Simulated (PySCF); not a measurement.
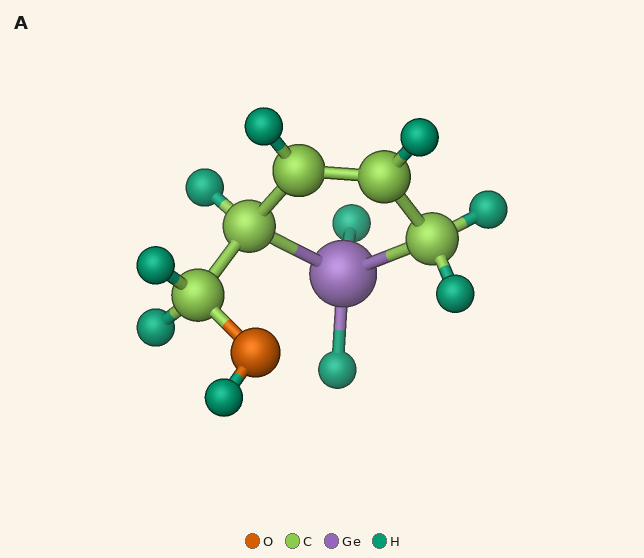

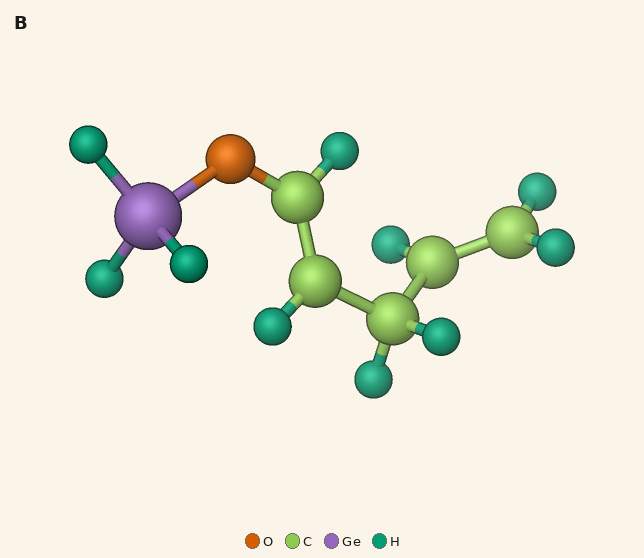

2 stationary structures of one formula. Geometries: PBE0-D3(BJ)/def2-SVP. Electronic energies: CAM-B3LYP/def2-SVPD (PySCF 2.14.0), without zero-point energy. No frequency run is at hand to confirm each as a minimum. Each is one conformer, not always the lowest.

How are they related?

They are constitutional isomers of C5H10GeO: A `OC[C@H]1C=C[CH2][GeH2]1`, B `C=CC/C=C/[O][GeH3]`.

Which structure is the most stable?

A is lowest; B lies 9.7 kcal/mol above it.

Of two timed runs behind this (TDDFT CAM-B3LYP/def2-SVPD; inputs of 17 atoms), the shorter needed 3.6 min of wall time and the longer 4.2 min, on one thread of Arm Neoverse V1. The hosts were shared, so the times are rough.
